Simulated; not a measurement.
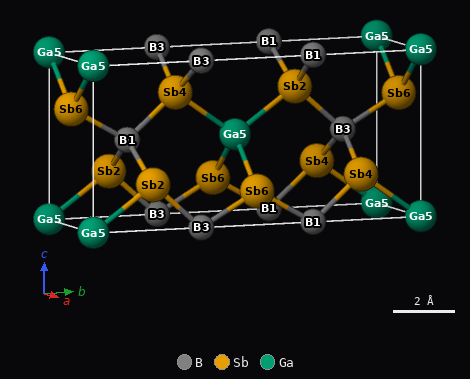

**Figure 1.** The input geometry (ball-and-stick view of the cell 2 times as large as that of the calculation, set on its symmetry axes, seen slightly off an axis; atoms are numbered from 1 in the order of the input). Near neighbours in the crystal (not all of them lie inside the picture): B has 4 Sb at 2.29 to 2.33 Å; Sb has 3 B at 2.29 to 2.33 Å and 1 Ga at 2.62 Å; Ga has 4 Sb at 2.57 to 2.62 Å; Sb has 2 B at 2.30 Å and 2 Ga at 2.57 Å.

## Run report: GaSb3B2, single-point calculation

System: GaSb3B2 (Imm2, 6 atoms in the cell).
Method: DFT, PBE with spin-orbit coupling, plane waves, PAW.

The structure was built on a prototype by a generator; it need not be a known phase. The geometry comes from this level: r2SCAN. Figures and captions count atoms from 1; the log counts them from 0 in places.

Input:
```yaml
crystal:
  lattice:
    - [-1.9450056094, 5.8695380161, 2.7907577797]
    - [1.9450056094, -5.8695380161, 2.7907577797]
    - [1.9450056094, 5.8695380161, -2.7907577797]
  atoms:
    - { symbol: B, position: [0.6719286449, 1.0011183719, 0.670810273] }
    - { symbol: Sb, position: [0.4541163896, 0.2716427713, 0.1824736183] }
    - { symbol: B, position: [0.3303080989, 0.0011183719, 0.329189727] }
    - { symbol: Sb, position: [0.0891691531, 0.2716427713, 0.8175263817] }
    - { symbol: Ga, position: [0.0022855912, 0.0022855912, 0.0] }
    - { symbol: Sb, position: [0.7021921224, 0.2021921224, 0.5] }
kpoints:
  mp_grid: { grid: [8, 8, 8] }
  band_path:
    path:
      - [0.0, 0.0, 0.0]
      - [0.5, -0.5, 0.5]
      - [0.2774519934, -0.2774519934, 0.7225480066]
      - [-0.2774519934, 0.2774519934, 0.2774519934]
      - [0.306516656, 0.306516656, -0.306516656]
      - [0.693483344, -0.306516656, 0.306516656]
      - [0.0, 0.5, 0.0]
      - [0.25, 0.25, 0.25]
      - [0.5, 0.0, 0.0]
      - [0.166667, -0.166667, -0.40625]
      - [0.5193483344, -0.4806516656, 0.4806516656]
    npoints: 1
hamiltonian:
  xc: pbe
scf:
  occupations: { method: fermi_dirac, width: 0.02 }
  n_extra_bands: 10
magnetization:
  noncollinear: true
  spin_orbit: true
output:
  forces: true
  stress: true
  eigenvalues: true
```

Command:
```bash
dft run input.yaml --threads 4 --pin off --max-ram 6451MiB --backend cpu --events-out ev --progress --plain --runs-dir out
```

Log:
```
basis.fft_grid_basis auto: the FFT boxes are laid along the combinations [[1, 1, 0], [0, 1, 1], [0, 0, 1]] of the cell's own vectors, 5.582, 3.890 and 6.784 Å long. The dense box has 40×27×48 points. Along the cell's own vectors, as sized, it would have 48×48×48, 2.13 times as many. Of the 4 symmetry operations that the crystal satisfies within crystal.symmetry.tolerance (time reversal apart; of a slab, those that keep its plane) the dense box along the cell's own vectors carries 4, and the one as laid loses 3 of those. basis.fft_grid_basis: typed keeps the cell's own vectors: state it where this run's energies or levels are differenced outside the engine with another run's, or held beside a run that keeps those vectors.
scf.n_extra_bands = 10 over 64 filled bands (N_el = 64.0): the run solves 74 bands
Engine: dft, x86_64-unknown-linux-gnu
Pseudopotentials: kind: paw_fr
Pseudopotential: B, paw_fr, valence charge 3, recommended cutoff 420 eV (normal), B.paw#standard-fr
Pseudopotential: Sb, paw_fr, valence charge 15, recommended cutoff 420 eV (normal), Sb.paw#standard-fr
Pseudopotential: Ga, paw_fr, valence charge 13, recommended cutoff 420 eV (normal), Ga.paw#standard-fr
Functional definition: PBE
  parameter kappa = 0.804
  parameter beta = 0.06672455060314922
  exchange = pbe_x(kappa = kappa, mu = beta*pi^2/3)
  correlation = pbe_c(beta = beta)
non-collinear run that drives no moment, with spin-orbit: no starting moment large enough to seed its density (crystal.atoms[].spin), no starting occupations that ask for one, no magnetisation constraint and no magnetic field, so the semilocal B_xc is pinned to zero
Crystal: 6 atoms, lattice volume = 127.440 Å³
Basis set: ecut = 420 eV, 2525 PW (Γ), FFT grids on a1+a2, a2+a3, a3, exchange–correlation on 80×54×96 points (8 copies of the dense FFT grid, shifted against one another)
Bands: 74, of which v1, the nominal top of the filled ones, is band 64 counted from 1 (63 counted from 0)
Symmetry: 4 space group operations + 4 with time reversal
Magnetic group: BNS 44.230 (UNI 328), of the structure as read, at distance tolerance 5.0e-5 Å
k-points: 95 of 512 (time reversal used)
Projection manifold: j_resolved (fully-relativistic pseudo-atomic orbitals)
Non-local potential: B, projectors of the file, l = 0: 2, l = 1: 4, l = 2: 2
Non-local potential: Sb, projectors of the file, l = 0: 2, l = 1: 4, l = 2: 4, l = 3: 4
Non-local potential: Ga, projectors of the file, l = 0: 2, l = 1: 4, l = 2: 6, l = 3: 2
PAW form: soft (Blöchl's): semilocal exchange-correlation on the pseudo side does not see the compensation charge
PAW one-centre angular grid: B, 110 points (default); XC on 64 Gauss nodes
PAW one-centre angular grid: Sb, 590 points (default); XC on 96 Gauss nodes
PAW one-centre angular grid: Ga, 590 points (default); XC on 64 Gauss nodes
Initial density: superposition of atomic densities (chi_scale 0.1, normalization cell, long waves kept (reshape's long-wave potential 0.02 eV rms))
Initial wavefunctions: pseudopotential atomic-orbital guess
Functional: x = pbe(κ = 0.804, μ = 0.2195149727645171), c = pbe(β = 0.06672455060314922)
SCF iter   1: F=—  HF=-23555.347488 eV  |F-HF|=—  |Δ(HF+E_count)|=         —  Δρ=5.15e-2  dr2=5.43e0  dr2_m=0.00e0 (ungated)  ethr=3.10e-3  |M|=0.00e0 ∫|m|=0.00e0 μB  |m|>n=0.0e0 m-floor=0.0e0 τ_xc=0.0e0  β_m=0.30  ⟨swp⟩=6.7  Hψ=32831  notcnv=0
preconditioner: auto → Resta (q_TF=auto, 2.432 Å⁻¹)  ε∞=4.0  [insulator: Δε(μ)=0.440 eV  Ē_g=11.077 eV  σ=0.020 eV  W_gap=1.00  n_scr=34 (ndim 8)  ℏωp=19.2 eV  f_vac=0.000  D(μ)=0.00/eV (n_scr^D=0)  ε∞_Penn≈4.0]
spin=Noncollinear: Resta preconditioning applied to the charge; magnetization (m_x, m_y, m_z) channels mix plain (no charge-response kernel on spin).
SCF iter   2: F=—  HF=-23554.327023 eV  |F-HF|=—  |Δ(HF+E_count)|=    1.02e0  Δρ=3.18e-2  dr2=1.87e0  dr2_m=0.00e0 (ungated)  ethr=3.10e-3  |M|=0.00e0 ∫|m|=0.00e0 μB  |m|>n=0.0e0 m-floor=0.0e0 τ_xc=0.0e0  β_m=0.50  ⟨swp⟩=2.7  Hψ=10387  notcnv=0  defer=389
SCF iter   3: F=—  HF=-23553.882186 eV  |F-HF|=—  |Δ(HF+E_count)|=   4.45e-1  Δρ=9.59e-3  dr2=1.31e-1  dr2_m=0.00e0 (ungated)  ethr=2.92e-3  |M|=0.00e0 ∫|m|=0.00e0 μB  |m|>n=0.0e0 m-floor=0.0e0 τ_xc=0.0e0  β_m=0.72  ⟨swp⟩=2.9  Hψ=9640  notcnv=0  defer=391
SCF iter   4: F=—  HF=-23553.873428 eV  |F-HF|=—  |Δ(HF+E_count)|=   8.76e-3  Δρ=2.20e-3  dr2=6.06e-3  dr2_m=0.00e0 (ungated)  ethr=2.05e-4  |M|=0.00e0 ∫|m|=0.00e0 μB  |m|>n=0.0e0 m-floor=0.0e0 τ_xc=0.0e0  β_m=0.71  ⟨swp⟩=3.1  Hψ=10339  notcnv=0  defer=387
SCF iter   5: F=—  HF=-23553.874322 eV  |F-HF|=—  |Δ(HF+E_count)|=   8.94e-4  Δρ=8.99e-4  dr2=1.29e-3  dr2_m=0.00e0 (ungated)  ethr=9.47e-6  |M|=0.00e0 ∫|m|=0.00e0 μB  |m|>n=0.0e0 m-floor=0.0e0 τ_xc=0.0e0  β_m=0.68  ⟨swp⟩=2.0  Hψ=10540  notcnv=0  defer=387
SCF iter   6: F=—  HF=-23553.874793 eV  |F-HF|=—  |Δ(HF+E_count)|=   4.71e-4  Δρ=3.68e-4  dr2=1.40e-4  dr2_m=0.00e0 (ungated)  ethr=2.01e-6  |M|=0.00e0 ∫|m|=0.00e0 μB  |m|>n=0.0e0 m-floor=0.0e0 τ_xc=0.0e0  β_m=0.77  ⟨swp⟩=2.0  Hψ=10418  notcnv=0  defer=387
SCF iter   7: F=—  HF=-23553.874976 eV  |F-HF|=—  |Δ(HF+E_count)|=   1.83e-4  Δρ=9.86e-5  dr2=1.02e-5  dr2_m=0.00e0 (ungated)  ethr=2.19e-7  |M|=0.00e0 ∫|m|=0.00e0 μB  |m|>n=0.0e0 m-floor=0.0e0 τ_xc=0.0e0  β_m=0.83  ⟨swp⟩=2.0  Hψ=9859  notcnv=0  defer=387
SCF iter   8: F=—  HF=-23553.874958 eV  |F-HF|=—  |Δ(HF+E_count)|=   1.81e-5  Δρ=1.97e-5  dr2=4.17e-7  dr2_m=0.00e0 (ungated)  ethr=1.59e-8  |M|=0.00e0 ∫|m|=0.00e0 μB  |m|>n=0.0e0 m-floor=0.0e0 τ_xc=0.0e0  β_m=0.92  ⟨swp⟩=2.0  Hψ=9185  notcnv=0  defer=387
SCF iter   9: F=-23553.874960 eV  HF=-23553.874960 eV  |F-HF|=4.21e-8  |Δ(HF+E_count)|=   1.25e-6  Δρ=3.98e-6  dr2=2.19e-8  dr2_m=0.00e0 (ungated)  ethr=1.56e-10  |M|=0.00e0 ∫|m|=0.00e0 μB  |m|>n=0.0e0 m-floor=0.0e0 τ_xc=0.0e0  ⟨swp⟩=13.6  Hψ=31864  notcnv=0
SCF 1 converged in 9 iterations: F = -23553.874960 eV  dr2 = 2.19e-8
  greatest PAW one-centre occupation: 0.995 electrons in one spin orbital (limit 2), on the Sb atom at site 5 (counted from 0), in its partial waves of l = 2
NSCF: frozen V_eff on 11 k-points
SCF converged after 9 iterations
Magnetization: |M| = 0.0000 μB,  M = (+0.0000, +0.0000, +0.0000) μB
Absolute magnetization: 0.0000 μB (∫|m|)
  site 0: m = (+0.0000, +0.0000, +0.0000) μB, |m| = 0.0000 μB  (R = 0.94 Å)
  site 1: m = (+0.0000, +0.0000, +0.0000) μB, |m| = 0.0000 μB  (R = 0.94 Å)
  site 2: m = (+0.0000, +0.0000, +0.0000) μB, |m| = 0.0000 μB  (R = 0.94 Å)
  site 3: m = (+0.0000, +0.0000, +0.0000) μB, |m| = 0.0000 μB  (R = 0.94 Å)
  site 4: m = (+0.0000, +0.0000, +0.0000) μB, |m| = 0.0000 μB  (R = 1.06 Å)
  site 5: m = (+0.0000, +0.0000, +0.0000) μB, |m| = 0.0000 μB  (R = 0.95 Å)
Free energy (F): -23553.874960 eV
Harris-Foulkes:  -23553.874960 eV  (|F-HF|=4.21e-8)
Internal energy: -23553.874835 eV  (E = F + TS)
E sigma→0 (E₀):  -23553.874897 eV
Entropy (-TS):   -0.000125 eV (-0.021 meV/atom)
Fermi energy:    10.079357 eV
--- Per-component energies (eV) ---
  E_band       = -543.073588
  E_kinetic    = 830.389848
  E_local      = -7054.171793  (includes V_loc(G=0)·N_el)
  E_nonlocal   = 1541.100907
  E_hartree    = 3235.741597
  E_xc         = -547.326042
  E_vxc        = -421.289782  (∫ρ·V_xc dr)
  E_paw        = -15885.910710  (= ΣΔE_a)
  E_vpaw       = -1910.587541  (= ΣTr[D̂ρ^β])
  E_aug_tail   = -0.000118  (compensation charges beyond the density's cutoff)
  E_ewald      = -5673.698524
  E_smearing   = -0.000125  (= −TS)
  E_closure    = -0.000000  (closes the sum)
  Σ components = -23553.874960   (vs F -23553.874960, Δ=0.00e0)
--- Forces (eV/Å), atoms counted from 1 ---
  atom   1  B      0.00000000    -0.00225579    -0.01796015
  atom   2  Sb    -0.00000000     0.09435788     0.08406170
  atom   3  B     -0.00000000     0.00225579    -0.01796015
  atom   4  Sb     0.00000000    -0.09435788     0.08406170
  atom   5  Ga     0.00000000    -0.00000000     0.05672962
  atom   6  Sb    -0.00000000    -0.00000000    -0.18891429
  max |Σ_I F_I| component: 1.84e-5 eV/Å
--- Stress (GPa, compression-positive) ---
        1.451075      -0.000000       0.000000
       -0.000000       1.550798       0.000000
        0.000000       0.000000       1.654355
  P = ⅓ Tr σ = 1.5521 GPa (15.521 kbar)
--- Band table (eV; the first three rows and the last of 95) ---
  k-point 0: bands = ["-20.3333", "-20.3333", "-20.3301", "-20.3301", "-20.3216", "-20.3216", "-20.3183", "-20.3183", "-20.0767", "-20.0767", "-20.0695", "-20.0695", "-19.1052", "-19.1052", "-19.0969", "-19.0969", "-19.0876", "-19.0876", "-19.0845", "-19.0845", "-19.0813", "-19.0813", "-19.0733", "-19.0733", "-18.8473", "-18.8473", "-18.8368", "-18.8368", "-18.8251", "-18.8251", "-5.7106", "-5.7106", "-5.6974", "-5.6974", "-5.2725", "-5.2725", "-5.2353", "-5.2353", "-5.2305", "-5.2305", "-3.3210", "-3.3210", "-0.2377", "-0.2377", "-0.2134", "-0.2134", "1.9795", "1.9795", "2.9611", "2.9611", "4.6056", "4.6056", "4.8431", "4.8431", "6.5759", "6.5759", "7.5125", "7.5125", "9.2278", "9.2278", "9.6476", "9.6476", "10.0520", "10.0520", "10.8002", "10.8002", "10.8988", "10.8988", "11.7595", "11.7595", "12.2130", "12.2130", "12.4663", "12.4663"]
  k-point 1: bands = ["-20.3336", "-20.3327", "-20.3307", "-20.3291", "-20.3216", "-20.3207", "-20.3194", "-20.3167", "-20.0767", "-20.0766", "-20.0693", "-20.0689", "-19.1056", "-19.1038", "-19.0977", "-19.0969", "-19.0871", "-19.0861", "-19.0850", "-19.0819", "-19.0811", "-19.0806", "-19.0742", "-19.0738", "-18.8473", "-18.8465", "-18.8368", "-18.8366", "-18.8250", "-18.8247", "-5.7135", "-5.7086", "-5.7002", "-5.6951", "-5.2801", "-5.2642", "-5.2387", "-5.2351", "-5.2316", "-5.2306", "-3.1695", "-3.1688", "-0.3357", "-0.3286", "0.0395", "0.0426", "1.9232", "1.9825", "2.9326", "2.9979", "4.7369", "4.7735", "4.9827", "5.0243", "5.9027", "6.0323", "6.8023", "6.9290", "8.4672", "8.5047", "8.9134", "9.0051", "9.2409", "9.3638", "11.6070", "11.6175", "11.7097", "11.7591", "12.0849", "12.1436", "12.4398", "12.5283", "12.7785", "12.8818"]
  k-point 2: bands = ["-20.3334", "-20.3319", "-20.3310", "-20.3284", "-20.3208", "-20.3196", "-20.3189", "-20.3150", "-20.0766", "-20.0766", "-20.0683", "-20.0677", "-19.1049", "-19.1023", "-19.0987", "-19.0976", "-19.0853", "-19.0850", "-19.0836", "-19.0799", "-19.0795", "-19.0774", "-19.0749", "-19.0749", "-18.8464", "-18.8454", "-18.8366", "-18.8364", "-18.8239", "-18.8237", "-5.7159", "-5.7087", "-5.7020", "-5.6954", "-5.2835", "-5.2607", "-5.2462", "-5.2355", "-5.2324", "-5.2291", "-2.7232", "-2.7212", "-0.2412", "-0.2367", "0.2336", "0.2356", "1.8744", "1.9717", "2.8015", "2.8826", "4.9079", "5.1675", "5.2353", "5.3122", "5.4225", "5.4996", "5.9354", "6.1002", "6.8819", "6.9467", "7.6549", "7.8691", "8.5886", "8.7503", "11.8243", "11.8730", "11.9510", "12.0781", "12.4063", "12.4939", "12.8361", "12.8549", "13.3929", "13.3965"]
  k-point 94: bands = ["-20.3331", "-20.3331", "-20.3301", "-20.3301", "-20.3220", "-20.3220", "-20.3181", "-20.3181", "-20.0767", "-20.0767", "-20.0696", "-20.0696", "-19.1047", "-19.1047", "-19.0976", "-19.0976", "-19.0874", "-19.0874", "-19.0843", "-19.0843", "-19.0812", "-19.0812", "-19.0734", "-19.0734", "-18.8473", "-18.8473", "-18.8368", "-18.8368", "-18.8249", "-18.8249", "-5.7106", "-5.7106", "-5.6977", "-5.6977", "-5.2728", "-5.2728", "-5.2356", "-5.2356", "-5.2307", "-5.2307", "-2.5931", "-2.5931", "-2.1224", "-2.1224", "0.1392", "0.1392", "1.8924", "1.8924", "5.1740", "5.1740", "5.3367", "5.3367", "6.0413", "6.0413", "6.3053", "6.3053", "6.6272", "6.6272", "7.4858", "7.4858", "8.3995", "8.3995", "9.6994", "9.6994", "10.2398", "10.2398", "10.6028", "10.6028", "11.6566", "11.6566", "12.6759", "12.6759", "13.0241", "13.0241"]
```

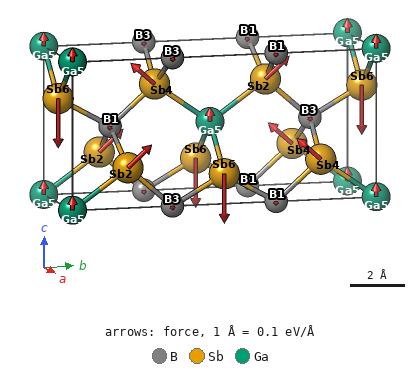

**Figure 2.** Forces on the atoms as red arrows (ball-and-stick view of the cell 2 times as large as that of the calculation, set on its symmetry axes, seen slightly off an axis; atoms are numbered from 1 in the order of the input). The largest act on Sb6 (0.19 eV/Å); Sb2, Sb4 (0.13 eV/Å); Ga5 (0.06 eV/Å). The geometry is not a stationary point of this energy.

Results in brief:

| quantity | value |
| --- | --- |
| outcome | converged |
| space group (tolerance 0.01 Å) | Imm2 (44) |
| electrons treated | 64 |
| free energy | −23553.8750 eV |
| Fermi energy | 10.079 eV |
| band gap | 0.05 eV |
| net moment of the cell | 0.00 μB |
| integrated absolute moment | 0.00 μB |
| pressure | 1.55 GPa |
| largest force (length of the vector) | 0.189 eV/Å |
| hardware | 4 threads of Intel Xeon @ 2.50GHz (Skylake/Cascade Lake), 189 GiB of memory available, shared host |
| wall time | 2.1 min (CPU time 8 min) |
| peak memory | 2 GiB |
